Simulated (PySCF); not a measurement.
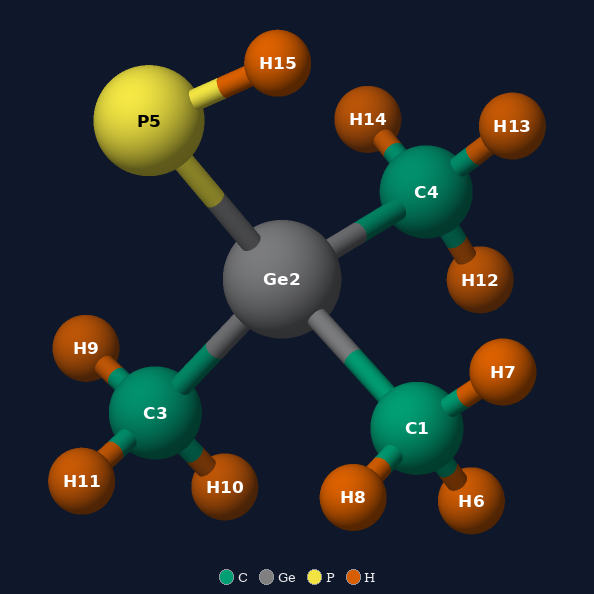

State: charge −1, singlet. The geometry was computed by an optimisation with GFN2-xTB. No frequency run is at hand to confirm it as a minimum. Method: B3LYP/pcJ-1 (pcSseg-1 on Ge) indirect spin-spin coupling, non-relativistic, gas phase (PySCF 2.14.0). Isotopes: 13C, 1H, 31P.

Give the spin–spin coupling constants of these pairs, with the number of bonds between them: P5/H15, C1/P5, C3/P5, P5/H9, P5/H6, P5/H8, P5/H7, P5/H12, P5/H13, P5/H10.

| pair | bonds apart | J (Hz) |
| --- | --- | --- |
| P5, H15 | 1 | 159.0 |
| C1, P5 | 2 | −10.5 |
| C3, P5 | 2 | 22.9 |
| P5, H9 | 3 | −0.9 |
| P5, H6 | 3 | −1.8 |
| P5, H8 | 3 | 0.8 |
| P5, H7 | 3 | −0.6 |
| P5, H12 | 3 | −1.8 |
| P5, H13 | 3 | −0.6 |
| P5, H10 | 3 | 9.4 |

The geometry is semi-empirical. Around Ge, P such bond lengths and angles can be off by a tenth of an ångström or more and by several degrees, and values that hang on the shape move with them.

Time and hardware: the PySCF run behind this (15 atoms in its input) took 2.5 min of wall time on one thread (processor not recorded).
